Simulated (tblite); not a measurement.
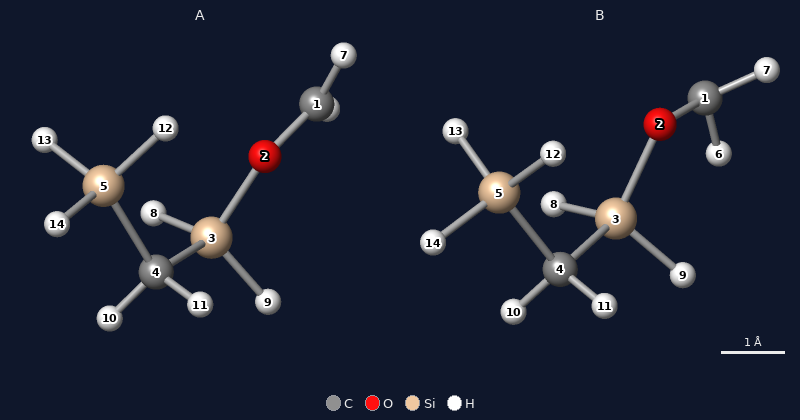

Two geometries of C2H9OSi2 (multiplicity 2), drawn at one scale. One is the start of a relaxation, the other its converged end. Style: ball-and-stick. Shown from a free direction.

These are results of GFN2-xTB geometry optimisation, gas phase (tblite 0.8.0), not measurements. 

Q: Which one is relaxed?

A: Structure A is the relaxed one. The energy falls by 0.834 eV in 91 geometry steps. H7 moves most after the best rigid fit: 0.81 Å. By element the largest moves are H 0.81 Å, O 0.53 Å, C 0.43 Å, Si 0.37 Å. Near-neighbour distances that change, for instance: O2–Si3 1.716 → 1.633 Å, C1–O2 1.392 → 1.332 Å, C1–H6 1.127 → 1.073 Å, C1–H7 1.123 → 1.072 Å. Bond angles that change, for instance: C1–O2–Si3 106.4° → 133.2°, H6–C1–H7 107.1° → 122.5°, O2–C1–H6 109.3° → 120.7°. Cost: 0.68 s on 1 thread of Arm Neoverse V1 (shared host).
